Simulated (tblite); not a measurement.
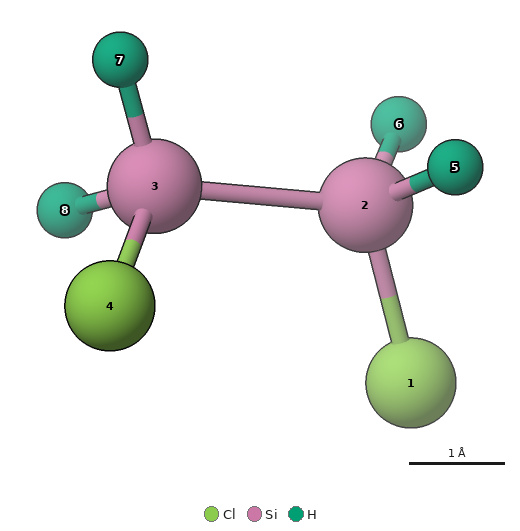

*The structure as given in the input (ball-and-stick view, seen at a tilt; atoms are numbered from 1 in the order of the input).*

Bond lengths as drawn: Cl–Si 2.02 Å, H–Si 1.46 Å and Si–Si 2.35 Å.

## Si2H4Cl2: frequency calculation

System: Si2H4Cl2, SMILES Cl[SiH2][SiH2]Cl.
Method: GFN1-xTB, R-SCC (tblite 0.8.0).

The geometry was optimised with GFN1-xTB.

Input file (calc.py):
```python
import json
import numpy as np
from tblite.interface import Calculator
from tblite.interface import symbols_to_numbers
from ase.data import atomic_masses

symbols = list(map(str, np.loadtxt("start.xyz", skiprows=2, usecols=0, dtype=str, ndmin=1)))
numbers = np.array(symbols_to_numbers(symbols))
positions = np.loadtxt("start.xyz", skiprows=2, usecols=(1, 2, 3), ndmin=2) / 0.5291772

tb = Calculator("GFN1-xTB", numbers, positions, charge=0, uhf=0)
tb.set("verbosity", 0)
tb.set("accuracy", 0.01)
wfn = tb.singlepoint()
h = 0.005  # bohr
n = positions.size
H, D = np.zeros((n, n)), np.zeros((n, 3))
for a in range(n):
    g, d = [], []
    for sign in (1, -1):
        x = positions.ravel().copy()
        x[a] += sign * h
        tb.update(x.reshape(-1, 3))
        y = tb.singlepoint()
        g.append(y.get('gradient').ravel())
        d.append(y.get('dipole'))
    H[a], D[a] = (g[0] - g[1]) / (2 * h), (d[0] - d[1]) / (2 * h)
mass = np.repeat(atomic_masses[numbers], 3)
H = (H + H.T) / 2 / np.sqrt(np.outer(mass, mass))
# project out translations and rotations
com = positions - atomic_masses[numbers] @ positions / atomic_masses[numbers].sum()
T = [np.tile(v, len(numbers)) for v in np.eye(3)] + [np.cross(com, v).ravel() for v in np.eye(3)]
U, sv, _ = np.linalg.svd((np.array(T) * np.sqrt(mass)).T)
Q = U[:, (sv > 1e-3 * sv.max()).sum():]
w, V = np.linalg.eigh(Q.T @ H @ Q)
freq = np.sign(w) * np.sqrt(np.abs(w)) * 5140.487
inten = (((Q @ V).T / np.sqrt(mass)) @ D) ** 2
inten = inten.sum(axis=1) * 974.88
print(f"E = {wfn.get('energy'):.8f} Eh, max gradient {np.abs(wfn.get('gradient')).max():.2e} Eh/bohr")
print("mode   frequency/cm^-1   IR/(km/mol)")
for i, (v, s) in enumerate(zip(freq, inten), 1):
    print(f"{i:4d} {v:14.2f} {s:14.3f}")
zpe = freq[freq > 0].sum() / 2 / 219474.63
print(f"imaginary modes: {(freq < -10).sum()}, zero-point energy {zpe:.6f} Eh = {zpe * 27.211386:.4f} eV")
out = {k: np.asarray(wfn.get(k)).tolist() for k in ("energy", "gradient", "charges", "dipole", "orbital-energies", "orbital-occupations")}
out.update(symbols=symbols, positions=(positions * 0.529177210903).tolist(), frequencies=freq.tolist(), intensities=inten.tolist(), zpe=zpe)
json.dump(out, open("results.json", "w"))
```

File start.xyz:
```
8

Cl    -2.051425     1.631711    -0.215892
Si    -0.110110     1.170566     0.067361
Si     0.276964    -1.143052     0.057044
Cl    -0.398098    -2.034698    -1.619489
H      0.644582     1.882274    -0.965581
H      0.306498     1.834544     1.302248
H      1.686864    -1.508055     0.191695
H     -0.355263    -1.833289     1.182604
```

Launch command:
```bash
python calc.py
```

The program's output:
```
E = -14.51716008 Eh, max gradient 2.01e-05 Eh/bohr
mode   frequency/cm^-1   IR/(km/mol)
   1          29.90          0.219
   2          72.14          2.119
   3         142.67         13.161
   4         353.61         99.245
   5         415.67         50.723
   6         471.50         14.719
   7         592.21        193.498
   8         627.51        139.932
   9         643.55         95.849
  10         657.71          5.458
  11         734.19        904.750
  12         758.57        164.360
  13         867.93        387.201
  14         913.49        196.905
  15        2130.07        741.018
  16        2131.18        112.359
  17        2142.18        146.142
  18        2147.88        248.384
imaginary modes: 0, zero-point energy 0.036068 Eh = 0.9815 eV
```

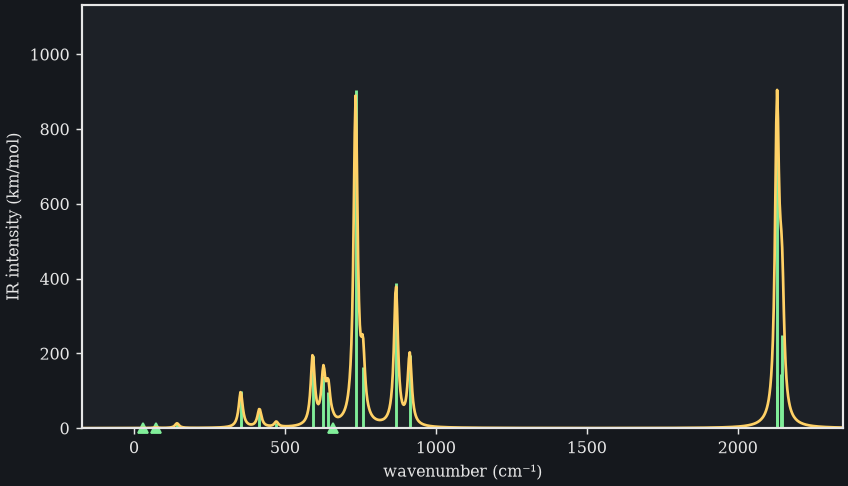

*Harmonic infrared spectrum, unscaled: sticks (degenerate modes added up, dark ones marked on the axis) with a Lorentzian envelope of 16 cm⁻¹ full width, scaled to the tallest stick.*

18 modes from 30 to 2148 cm⁻¹, none imaginary. The strongest line is at 734 cm⁻¹ (905 km/mol).

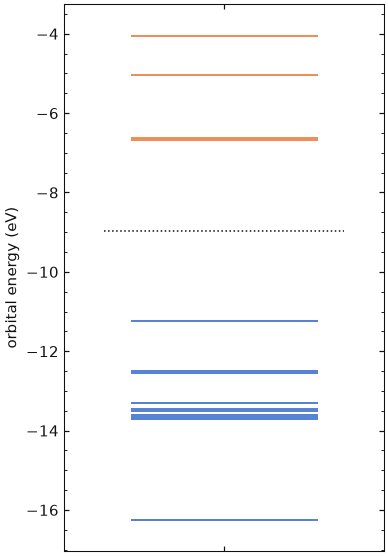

*Orbital energies near the frontier; the dotted line parts filled from empty levels, and levels within 0.02 eV of each other stand side by side.*

Highest filled −11.25 eV, lowest empty −6.68 eV, 4.57 eV apart.

Summary:

```json
{"quantity": "outcome", "value": "converged"}
{"quantity": "total energy", "value": "−14.517160 hartree"}
{"quantity": "basis functions", "value": "44"}
{"quantity": "largest force", "value": "0.001 eV/Å"}
{"quantity": "HOMO", "value": "−11.25 eV"}
{"quantity": "LUMO", "value": "−6.68 eV"}
{"quantity": "zero-point energy", "value": "0.036068 hartree"}
{"quantity": "dipole moment", "value": "1.08 D"}
{"quantity": "wavenumbers, lowest and highest", "value": "30 and 2148 cm⁻¹"}
{"quantity": "hardware", "value": "1 thread of Intel Xeon @ 2.50GHz (Skylake/Cascade Lake), 189 GiB of memory available, shared host"}
{"quantity": "wall time", "value": "1.4 s"}
{"quantity": "peak memory", "value": "0.068 GiB"}
```
